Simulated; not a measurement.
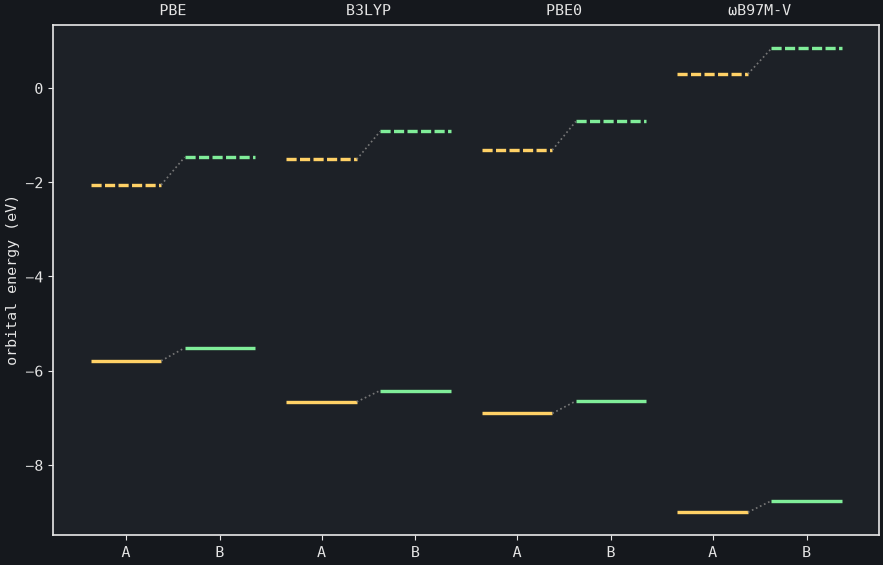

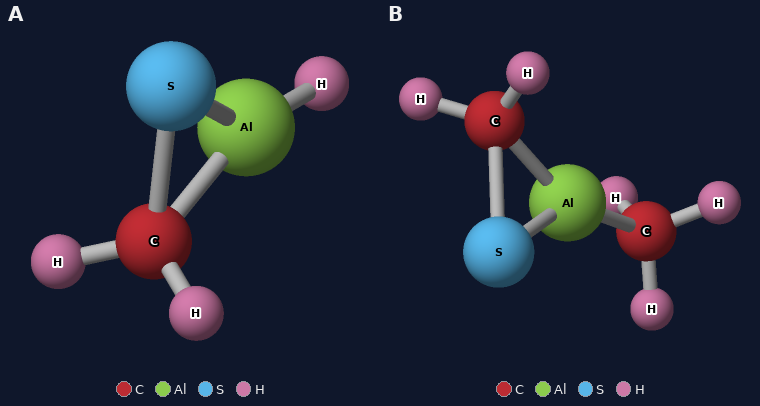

One change: A, CH₃AlS (SMILES [CH2]1[AlH][S]1), becomes B, C₂H₅AlS (SMILES [CH3][Al]1[CH2][S]1). H on Al is replaced by CH₃. HOMO (solid) and LUMO (dashed) computed in def2-TZVPP at PBE0-D4/def2-TZVP geometries, both minima by their frequencies, gas phase. Empty levels above zero depend strongly on the basis.

Q: What does the change do to HOMO and LUMO?

A: PBE: the HOMO rises by 0.27 eV, the LUMO rises by 0.59 eV, and the separation goes from 3.73 to 4.05 eV. B3LYP: the HOMO rises by 0.24 eV, the LUMO rises by 0.60 eV, and the separation goes from 5.14 to 5.50 eV. PBE0: the HOMO rises by 0.26 eV, the LUMO rises by 0.61 eV, and the separation goes from 5.59 to 5.93 eV. ωB97M-V: the HOMO rises by 0.24 eV, the LUMO rises by 0.54 eV, and the separation goes from 9.30 to 9.60 eV.

Q: Do the functionals agree on the effect?

A: They agree on the direction for both levels; the HOMO shift lies between 0.24 and 0.27 eV and the LUMO shift between 0.54 and 0.61 eV, while the separations themselves differ by up to 5.6 eV between functionals.
